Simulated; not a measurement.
# Where the states of amorphous Zn₂₁Cd₉Te₁₄Se₁₆ lie

Amorphous Zn₂₁Cd₉Te₁₄Se₁₆. The cell has 60 atoms. It was melted and quenched with a classical force field, then relaxed with the functional used here. An r²SCAN calculation by the program (a plane-wave cutoff of 500 eV and the Γ point alone). The curves show what each element contributes.

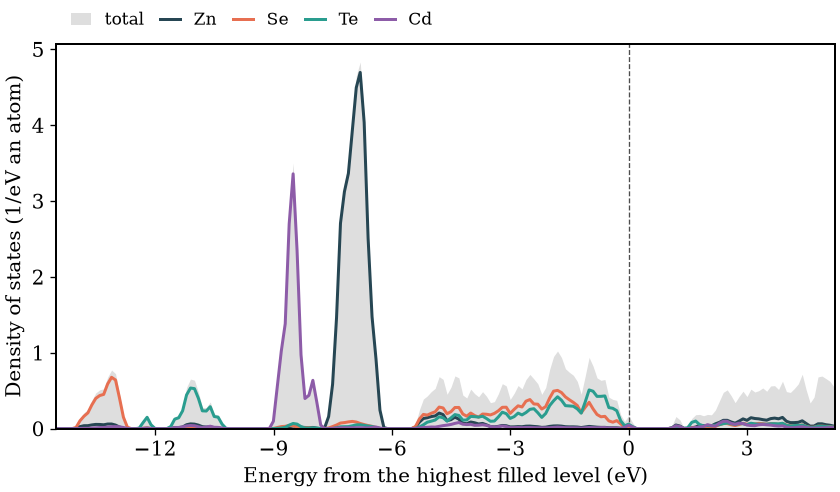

The gap between the highest filled and the lowest empty level is 1.2 eV. Only the Γ point was run; other k-points may narrow this a little. The uppermost 1.5 eV of filled states are mostly Te p (about 55 %), then Se p (35 %). The coloured curves come from projections on atomic orbitals, which miss part of the empty states. Gaps from r²SCAN are as a rule too small. Spin–orbit coupling is left out. This cell is one sample of the disorder; single levels at the edges of the gap, and with them its width, differ from sample to sample.

Run time: 2.1 min on 4 threads of Arm Neoverse V1, shared host (SCF and DOS, r2SCAN, Zn21Cd9Te14Se16, 60 atoms, k-mesh 1×1×1, cutoff 500 eV).
